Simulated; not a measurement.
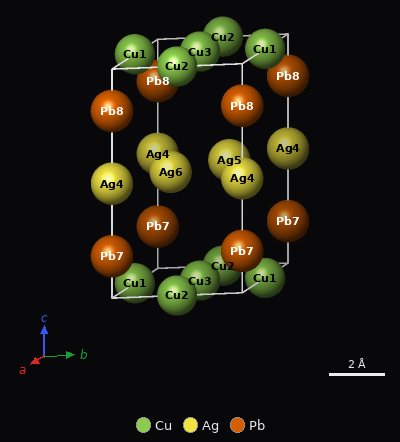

The structure as given in the input (spheres-only view of the cell of the calculation, seen slightly off an axis; atoms are numbered from 1 in the order of the input). An atom can appear more than once, as a periodic image.

## Cu₃Ag₃Pb₂: geometry relaxation (part 1 of 2)

- system: Cu₃Ag₃Pb₂ (P6/mmm, 8 atoms in the cell)
- method: DFT PBE, scalar-relativistic, plane waves, PAW, no spin polarisation

The structure was made by a generator, so it may or may not be a known phase. Figures and captions count atoms from 1; the log counts them from 0 in places.

### The input
```yaml
crystal:
  lattice:
    - [4.8934098098, 0.0, 0.0]
    - [-2.4467049049, 4.2378172064, 0.0]
    - [0.0, 0.0, 8.7362375615]
  atoms:
    - { symbol: Cu, position: [0.5, 0.0, 0.0] }
    - { symbol: Cu, position: [0.0, 0.5, 0.0] }
    - { symbol: Cu, position: [0.5, 0.5, 0.0] }
    - { symbol: Ag, position: [0.0, 0.0, 0.5] }
    - { symbol: Ag, position: [0.3333333333, 0.6666666667, 0.5] }
    - { symbol: Ag, position: [0.6666666667, 0.3333333333, 0.5] }
    - { symbol: Pb, position: [0.0, 0.0, 0.1827981667] }
    - { symbol: Pb, position: [0.0, 0.0, 0.8172018333] }
basis:
  ecutwfc: 420
kpoints:
  mp_grid: { grid: [12, 12, 4] }
hamiltonian:
  xc: pbe
scf:
  occupations: { method: gaussian, width: 0.1 }
output:
  forces: true
  stress: true
  eigenvalues: true
  write_density: true
  write_potential: true
  elf: true
  volumetric_format: npy
relax:
  adjacent_minimum: "off"
  f_tol: 0.01
  max_steps: 80
  cell: { stress_tol: 0.05 }
```

Hardware: 1 thread of Intel Xeon @ 2.50GHz (Skylake/Cascade Lake), 189 GiB of memory available, shared host.

Launched with:
```bash
dft run input.yaml --threads 1 --pin off --max-ram 2560MiB --backend cpu --events-out ev --progress --plain --runs-dir out
```

### Log
```
Engine: dft, x86_64-unknown-linux-gnu
Pseudopotentials: kind: paw
Pseudopotential: Cu, paw, valence charge 19, recommended cutoff 420 eV (normal), Cu.paw
Pseudopotential: Ag, paw, valence charge 19, recommended cutoff 420 eV (normal), Ag.paw
Pseudopotential: Pb, paw, valence charge 14, recommended cutoff 420 eV (normal), Pb.paw
Functional definition: PBE
  parameter kappa = 0.804
  parameter beta = 0.06672455060314922
  exchange = pbe_x(kappa = kappa, mu = beta*pi^2/3)
  correlation = pbe_c(beta = beta)
Crystal: 8 atoms, lattice volume = 181.167 Å³
Basis set: ecut = 420 eV, 3575 PW (Γ), exchange–correlation on 72×72×120 points (8 copies of the dense FFT grid, shifted against one another)
Bands: 86, of which v1, the nominal top of the filled ones, is band 71 counted from 1 (70 counted from 0)
Symmetry: 24 space group operations
Space group: P6/mmm (ITA 191), of the structure as read, at distance tolerance 5.7e-5 Å
k-points: 57 of 576
Non-local potential: Cu, projectors of the file, l = 0: 3, l = 1: 2, l = 2: 3, l = 3: 1
Non-local potential: Ag, projectors of the file, l = 0: 3, l = 1: 2, l = 2: 2, l = 3: 1
Non-local potential: Pb, projectors of the file, l = 0: 2, l = 1: 2, l = 2: 2, l = 3: 2
PAW form: soft (Blöchl's): semilocal exchange-correlation on the pseudo side does not see the compensation charge
PAW one-centre angular grid: Cu, 590 points (default); XC on 64 Gauss nodes
PAW one-centre angular grid: Ag, 590 points (default); XC on 64 Gauss nodes
PAW one-centre angular grid: Pb, 590 points (default); XC on 64 Gauss nodes
Initial density: superposition of atomic densities (neutral atoms: chi_scale 0, normalization atom), corrected by the library's trained network
Initial wavefunctions: pseudopotential atomic-orbital guess
Functional: x = pbe(κ = 0.804, μ = 0.2195149727645171), c = pbe(β = 0.06672455060314922)
SCF iter   1: F=—  HF=-66457.498272 eV  |F-HF|=—  |Δ(HF+E_count)|=         —  Δρ=3.27e-3  dr2=4.34e-2  ethr=1.77e-3  ⟨swp⟩=6.1  Hψ=18729  notcnv=0  defer=164
preconditioner: auto → LDOS  [metal: Δε(μ)=0.036 eV  Ē_g=11.201 eV  σ=0.100 eV  W_gap=0.20  n_scr=54 (ndim 8)  ℏωp=26.7 eV  f_vac=0.110  D(μ)=2.65/eV (n_scr^D=10)  β→1.0]
SCF iter   2: F=—  HF=-66457.499835 eV  |F-HF|=—  |Δ(HF+E_count)|=   1.56e-3  Δρ=5.05e-3  dr2=2.83e-2  ethr=3.06e-5  ⟨swp⟩=2.1  Hψ=8454  notcnv=0  defer=222
SCF iter   3: F=—  HF=-66457.494671 eV  |F-HF|=—  |Δ(HF+E_count)|=   5.16e-3  Δρ=5.09e-4  dr2=4.41e-4  ethr=1.99e-5  ⟨swp⟩=2.0  Hψ=5921  notcnv=0  defer=222
SCF iter   4: F=—  HF=-66457.494603 eV  |F-HF|=—  |Δ(HF+E_count)|=   6.78e-5  Δρ=2.57e-4  dr2=1.04e-4  ethr=3.10e-7  ⟨swp⟩=2.2  Hψ=7776  notcnv=0  defer=222
SCF iter   5: F=—  HF=-66457.494629 eV  |F-HF|=—  |Δ(HF+E_count)|=   2.58e-5  Δρ=1.07e-4  dr2=1.35e-5  ethr=7.29e-8  ⟨swp⟩=2.0  Hψ=6557  notcnv=0  defer=222
SCF iter   6: F=—  HF=-66457.494464 eV  |F-HF|=—  |Δ(HF+E_count)|=   1.65e-4  Δρ=4.20e-5  dr2=2.80e-6  ethr=9.54e-9  ⟨swp⟩=2.0  Hψ=6424  notcnv=0  defer=222
SCF iter   7: F=—  HF=-66457.494464 eV  |F-HF|=—  |Δ(HF+E_count)|=   3.67e-7  Δρ=7.40e-6  dr2=1.21e-7  ethr=1.97e-9  ⟨swp⟩=2.0  Hψ=6298  notcnv=0  defer=222
SCF iter   8: F=-66457.494464 eV  HF=-66457.494464 eV  |F-HF|=4.53e-9  |Δ(HF+E_count)|=   8.40e-8  Δρ=3.17e-6  dr2=1.28e-8  ethr=7.04e-11  ⟨swp⟩=14.5  Hψ=37199  notcnv=0
SCF 1 converged in 8 iterations: F = -66457.494464 eV  dr2 = 1.28e-8
  greatest PAW one-centre occupation: 1.000 electrons in one spin orbital (limit 2), on the Ag atom at site 3 (counted from 0), in its partial waves of l = 0
relax step   1: F+E_penalty+E_count = -66457.49446407 eV  Δ(F+E_penalty+E_count) = +0.000e0 eV  max|allowed force component| = 1.013e-1 eV/Å  Δτ_max = 0.0000 Å  P = +0.432 GPa  Ω = 181.167 Å³  (8 SCF iters, dr2 threshold 1.00e-7 eV, accepted)
Crystal: 8 atoms, lattice volume = 186.064 Å³
Basis set: ecut = 420 eV, 3601 PW (Γ), exchange–correlation on 72×72×120 points (8 copies of the dense FFT grid, shifted against one another)
Initial density: handed on by an earlier stage of this run
Initial wavefunctions: those handed on with the density
iter 1 solved again at ethr=2.75e-5 eV; its pass at ethr=3.10e-3 eV (dr2=3.90e-2 eV) is discarded
SCF iter   1: F=—  HF=-66457.525182 eV  |F-HF|=—  |Δ(HF+E_count)|=         —  Δρ=3.77e-3  dr2=3.97e-2  ethr=2.75e-5  ⟨swp⟩=2.5  Hψ=24941  notcnv=0
preconditioner: auto → LDOS  [metal: Δε(μ)=0.008 eV  Ē_g=11.111 eV  σ=0.100 eV  W_gap=0.04  n_scr=54 (ndim 8)  ℏωp=26.4 eV  f_vac=0.119  D(μ)=3.59/eV (n_scr^D=22)  β→1.0]
SCF iter   2: F=—  HF=-66457.523970 eV  |F-HF|=—  |Δ(HF+E_count)|=   1.21e-3  Δρ=4.47e-3  dr2=2.18e-2  ethr=2.75e-5  ⟨swp⟩=2.0  Hψ=7836  notcnv=0
SCF iter   3: F=—  HF=-66457.519716 eV  |F-HF|=—  |Δ(HF+E_count)|=   4.25e-3  Δρ=1.21e-3  dr2=2.15e-3  ethr=1.53e-5  ⟨swp⟩=2.0  Hψ=8466  notcnv=0
SCF iter   4: F=—  HF=-66457.519465 eV  |F-HF|=—  |Δ(HF+E_count)|=   2.51e-4  Δρ=3.24e-4  dr2=1.95e-4  ethr=1.51e-6  ⟨swp⟩=2.0  Hψ=7560  notcnv=0
SCF iter   5: F=—  HF=-66457.519175 eV  |F-HF|=—  |Δ(HF+E_count)|=   2.90e-4  Δρ=1.35e-4  dr2=2.24e-5  ethr=1.37e-7  ⟨swp⟩=2.0  Hψ=8068  notcnv=0
SCF iter   6: F=—  HF=-66457.519181 eV  |F-HF|=—  |Δ(HF+E_count)|=   6.33e-6  Δρ=8.06e-5  dr2=1.05e-5  ethr=1.58e-8  ⟨swp⟩=2.2  Hψ=7175  notcnv=0
SCF iter   7: F=-66457.519180 eV  HF=-66457.519181 eV  |F-HF|=3.43e-7  |Δ(HF+E_count)|=   5.04e-7  Δρ=1.78e-5  dr2=6.15e-7  ethr=5.63e-10  ⟨swp⟩=9.4  Hψ=37764  notcnv=0
SCF 2 converged in 7 iterations: F = -66457.519180 eV  dr2 = 6.15e-7
relax step   2: F+E_penalty+E_count = -66457.51918038 eV  Δ(F+E_penalty+E_count) = -2.472e-2 eV  max|allowed force component| = 2.856e-1 eV/Å  Δτ_max = 0.0368 Å  P = -0.583 GPa  Ω = 186.064 Å³  energy of the carried Pulay correction = -1.521e-3 eV  (7 SCF iters, dr2 threshold 8.00e-7 eV, accepted)
Crystal: 8 atoms, lattice volume = 185.651 Å³
Basis set: ecut = 420 eV, 3577 PW (Γ), exchange–correlation on 72×72×120 points (8 copies of the dense FFT grid, shifted against one another)
iter 1 solved again at ethr=1.54e-5 eV; its pass at ethr=3.10e-3 eV (dr2=2.18e-2 eV) is discarded
SCF iter   1: F=—  HF=-66457.533269 eV  |F-HF|=—  |Δ(HF+E_count)|=         —  Δρ=2.10e-3  dr2=2.18e-2  ethr=1.54e-5  ⟨swp⟩=2.2  Hψ=18072  notcnv=0
preconditioner: auto → LDOS  [metal: Δε(μ)=0.014 eV  Ē_g=11.109 eV  σ=0.100 eV  W_gap=0.08  n_scr=54 (ndim 8)  ℏωp=26.4 eV  f_vac=0.125  D(μ)=3.56/eV (n_scr^D=22)  β→1.0]
SCF iter   2: F=—  HF=-66457.531328 eV  |F-HF|=—  |Δ(HF+E_count)|=   1.94e-3  Δρ=1.36e-3  dr2=3.83e-3  ethr=1.53e-5  ⟨swp⟩=2.0  Hψ=7532  notcnv=0
SCF iter   3: F=—  HF=-66457.530525 eV  |F-HF|=—  |Δ(HF+E_count)|=   8.03e-4  Δρ=7.26e-4  dr2=9.16e-4  ethr=2.69e-6  ⟨swp⟩=2.0  Hψ=7582  notcnv=0
SCF iter   4: F=—  HF=-66457.530429 eV  |F-HF|=—  |Δ(HF+E_count)|=   9.67e-5  Δρ=4.19e-4  dr2=2.14e-4  ethr=6.45e-7  ⟨swp⟩=2.0  Hψ=8395  notcnv=0
SCF iter   5: F=—  HF=-66457.530137 eV  |F-HF|=—  |Δ(HF+E_count)|=   2.92e-4  Δρ=9.19e-5  dr2=1.10e-5  ethr=1.50e-7  ⟨swp⟩=2.0  Hψ=7496  notcnv=0
SCF iter   6: F=-66457.530137 eV  HF=-66457.530137 eV  |F-HF|=5.73e-7  |Δ(HF+E_count)|=   4.28e-7  Δρ=2.50e-5  dr2=7.72e-7  ethr=5.63e-10  ⟨swp⟩=9.7  Hψ=39188  notcnv=0
SCF 3 converged in 6 iterations: F = -66457.530137 eV  dr2 = 7.72e-7
relax step   3: F+E_penalty+E_count = -66457.53013665 eV  Δ(F+E_penalty+E_count) = -1.096e-2 eV  max|allowed force component| = 5.143e-2 eV/Å  Δτ_max = 0.0392 Å  P = -0.241 GPa  Ω = 185.651 Å³  energy of the carried Pulay correction = -1.394e-3 eV  (6 SCF iters, dr2 threshold 8.00e-7 eV, accepted)
Crystal: 8 atoms, lattice volume = 184.571 Å³
Basis set: ecut = 420 eV, 3553 PW (Γ), exchange–correlation on 72×72×120 points (8 copies of the dense FFT grid, shifted against one another)
iter 1 solved again at ethr=9.27e-7 eV; its pass at ethr=3.10e-3 eV (dr2=1.32e-3 eV) is discarded
SCF iter   1: F=—  HF=-66457.532354 eV  |F-HF|=—  |Δ(HF+E_count)|=         —  Δρ=7.53e-4  dr2=1.43e-3  ethr=9.27e-7  ⟨swp⟩=2.3  Hψ=19353  notcnv=0
preconditioner: auto → LDOS  [metal: Δε(μ)=0.003 eV  Ē_g=11.129 eV  σ=0.100 eV  W_gap=0.02  n_scr=54 (ndim 8)  ℏωp=26.5 eV  f_vac=0.122  D(μ)=3.37/eV (n_scr^D=22)  β→1.0]
SCF iter   2: F=—  HF=-66457.532674 eV  |F-HF|=—  |Δ(HF+E_count)|=   3.19e-4  Δρ=1.53e-3  dr2=2.62e-3  ethr=9.27e-7  ⟨swp⟩=2.0  Hψ=8958  notcnv=0  recentre
SCF iter   3: F=—  HF=-66457.532113 eV  |F-HF|=—  |Δ(HF+E_count)|=   5.61e-4  Δρ=3.81e-4  dr2=1.77e-4  ethr=9.27e-7  ⟨swp⟩=2.0  Hψ=8906  notcnv=0
SCF iter   4: F=—  HF=-66457.532074 eV  |F-HF|=—  |Δ(HF+E_count)|=   3.84e-5  Δρ=5.87e-5  dr2=4.92e-6  ethr=1.25e-7  ⟨swp⟩=2.0  Hψ=6403  notcnv=0
SCF iter   5: F=—  HF=-66457.531819 eV  |F-HF|=—  |Δ(HF+E_count)|=   2.55e-4  Δρ=2.35e-5  dr2=6.83e-7  ethr=3.46e-9  ⟨swp⟩=2.0  Hψ=6864  notcnv=0
SCF iter   6: F=—  HF=-66457.531820 eV  |F-HF|=—  |Δ(HF+E_count)|=   3.01e-7  Δρ=2.27e-5  dr2=7.57e-7  ethr=1.16e-10  ⟨swp⟩=10.3  Hψ=34872  notcnv=0
SCF iter   7: F=—  HF=-66457.531820 eV  |F-HF|=—  |Δ(HF+E_count)|=   5.74e-8  Δρ=9.76e-6  dr2=1.79e-7  ethr=4.81e-10  ⟨swp⟩=1.0  Hψ=4902  notcnv=0
SCF iter   8: F=-66457.531820 eV  HF=-66457.531820 eV  |F-HF|=1.18e-9  |Δ(HF+E_count)|=   2.08e-8  Δρ=1.08e-6  dr2=2.59e-9  ethr=1.16e-10  ⟨swp⟩=7.9  Hψ=27783  notcnv=0
SCF 4 converged in 8 iterations: F = -66457.531820 eV  dr2 = 2.59e-9
relax step   4: F+E_penalty+E_count = -66457.53181970 eV  Δ(F+E_penalty+E_count) = -1.683e-3 eV  max|allowed force component| = 8.674e-4 eV/Å  Δτ_max = 0.0081 Å  P = -0.021 GPa  Ω = 184.571 Å³  energy of the carried Pulay correction = -1.061e-3 eV  (8 SCF iters, dr2 threshold 1.65e-7 eV, accepted)
Basis set: ecut = 420 eV, 3553 PW (Γ), exchange–correlation on 72×72×128 points (8 copies of the dense FFT grid, shifted against one another)
Initial wavefunctions: pseudopotential atomic-orbital guess (no wavefunctions were taken with the density)
iter 1 solved again at ethr=1.14e-7 eV; its pass at ethr=3.10e-3 eV (dr2=1.61e-4 eV) is discarded
SCF iter   1: F=—  HF=-66457.528943 eV  |F-HF|=—  |Δ(HF+E_count)|=         —  Δρ=3.04e-4  dr2=5.33e-6  ethr=1.14e-7  ⟨swp⟩=3.1  Hψ=32269  notcnv=0
preconditioner: auto → LDOS  [metal: Δε(μ)=0.006 eV  Ē_g=11.138 eV  σ=0.100 eV  W_gap=0.03  n_scr=54 (ndim 8)  ℏωp=26.5 eV  f_vac=0.123  D(μ)=3.40/eV (n_scr^D=22)  β→1.0]
SCF iter   2: F=—  HF=-66457.532484 eV  |F-HF|=—  |Δ(HF+E_count)|=   3.54e-3  Δρ=1.96e-5  dr2=1.21e-6  ethr=3.76e-9  ⟨swp⟩=2.7  Hψ=7695  notcnv=0
SCF iter   3: F=—  HF=-66457.532483 eV  |F-HF|=—  |Δ(HF+E_count)|=   2.73e-7  Δρ=1.12e-5  dr2=1.89e-7  ethr=8.53e-10  ⟨swp⟩=2.0  Hψ=7010  notcnv=0
SCF iter   4: F=—  HF=-66457.532484 eV  |F-HF|=—  |Δ(HF+E_count)|=   4.31e-7  Δρ=1.93e-5  dr2=4.39e-7  ethr=1.33e-10  ⟨swp⟩=2.0  Hψ=8954  notcnv=0  recentre
SCF iter   5: F=—  HF=-66457.532484 eV  |F-HF|=—  |Δ(HF+E_count)|=   3.69e-8  Δρ=4.29e-6  dr2=2.14e-8  ethr=1.33e-10  ⟨swp⟩=2.1  Hψ=8919  notcnv=0
SCF iter   6: F=—  HF=-66457.532484 eV  |F-HF|=—  |Δ(HF+E_count)|=   3.59e-9  Δρ=8.14e-7  dr2=7.73e-10  ethr=1.51e-11  ⟨swp⟩=2.0  Hψ=6840  notcnv=0
SCF iter   7: F=—  HF=-66457.532484 eV  |F-HF|=—  |Δ(HF+E_count)|=   2.12e-9  Δρ=3.48e-7  dr2=2.13e-10  ethr=1.00e-12  ⟨swp⟩=2.0  Hψ=7011  notcnv=0
SCF iter   8: F=-66457.532484 eV  HF=-66457.532484 eV  |F-HF|=0.00e0  |Δ(HF+E_count)|=  2.91e-11  Δρ=1.38e-7  dr2=3.16e-11  ethr=1.00e-12  ⟨swp⟩=6.8  Hψ=22674  notcnv=0
SCF 5 converged in 8 iterations: F = -66457.532484 eV  dr2 = 3.16e-11
relax step   5: F+E_penalty+E_count = -66457.53248373 eV  Δ(F+E_penalty+E_count) = -6.640e-4 eV  max|allowed force component| = 9.801e-4 eV/Å  Δτ_max = 0.0000 Å  P = -0.025 GPa  Ω = 184.571 Å³  stress off target by 4.81e-2 GPa  SCF on the basis re-selected at this cell (its energy is not comparable with the rows above)  (8 SCF iters)
```

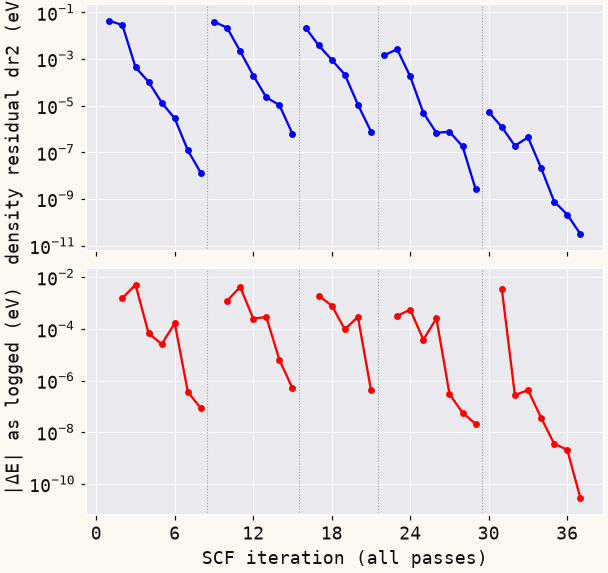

Convergence of the self-consistent field: density residual dr2 and size of the energy change against the SCF iteration. The dotted lines part the SCF passes of the relaxation: geometry steps, rejected trials and re-solves on a re-selected basis. The 5 passes take 6 to 8 iterations each, 37 in all.

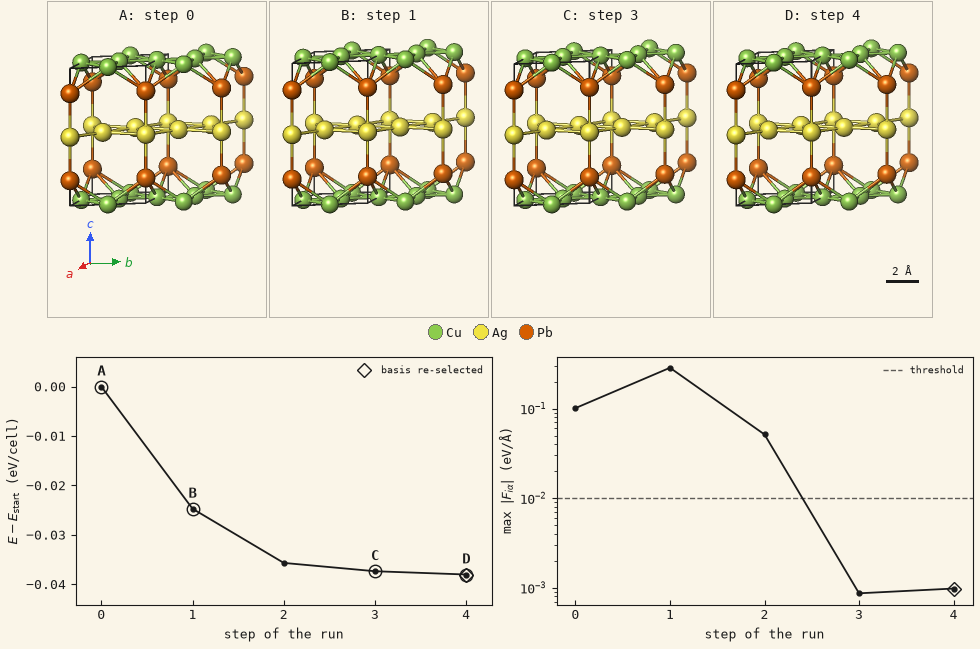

Frames of the relaxation (ball-and-stick view of the cell of the calculation, repeated 1 × 2 × 1, seen slightly off an axis) above the curves, on which the letters mark them (the first geometry is step 0 here and step 1 in the log).

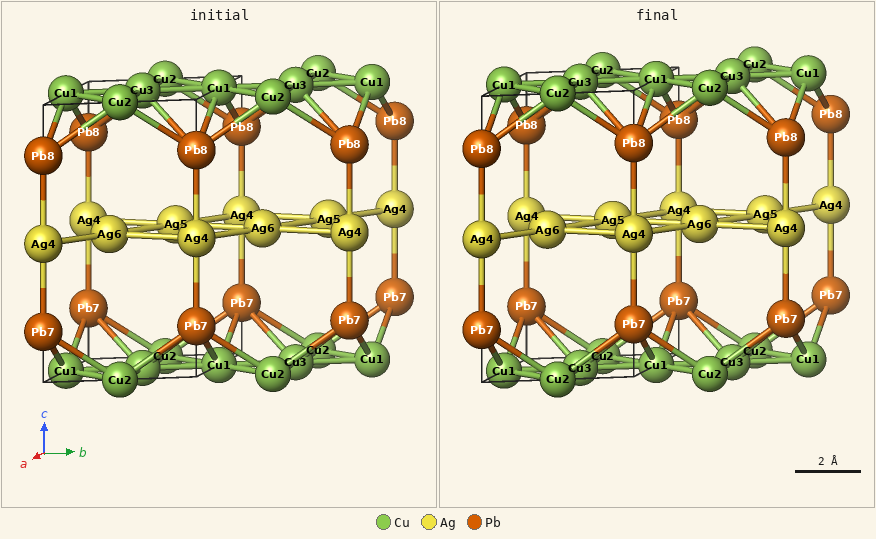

Before (left) and after (right) the relaxation, at one scale (ball-and-stick view of the cell of the calculation, repeated 1 × 2 × 1, seen slightly off an axis). Over 3 geometry steps the energy falls by 37.4 meV per cell of the calculation. Largest force component: 0.1 eV/Å at the start, 0.00098 eV/Å at the end. Pressure: 0.43 GPa at the start and −0.02 GPa at the end. The largest moves relative to the cell, 0.006 Å, are those of Pb7 and Pb8. Cu and Ag stay in place. Cell: a = b 4.893 → 4.864 Å (−0.6 %), c 8.736 → 9.010 Å (+3.1 %). Volume +1.9 %. Among the contacts that change: Ag4–Pb7 2.771 → 2.852 Å, Cu1–Pb7 2.922 → 2.940 Å, Ag4–Ag5 2.825 → 2.808 Å, Cu1–Cu2 2.447 → 2.432 Å. The space group stays P6/mmm (No. 191). A last SCF at the same geometry on a re-selected plane-wave basis shifts the energy by −0.7 meV per cell of the calculation. (Atoms are counted from 1 in the order of the input.)

Time and hardware: the PBE cell relaxation behind this (8 atoms in its input) took 9.1 min of wall time on one thread of Intel Xeon at 2.5 GHz (Skylake/Cascade Lake). The machine was shared, so the time is rough. The program was a development build.
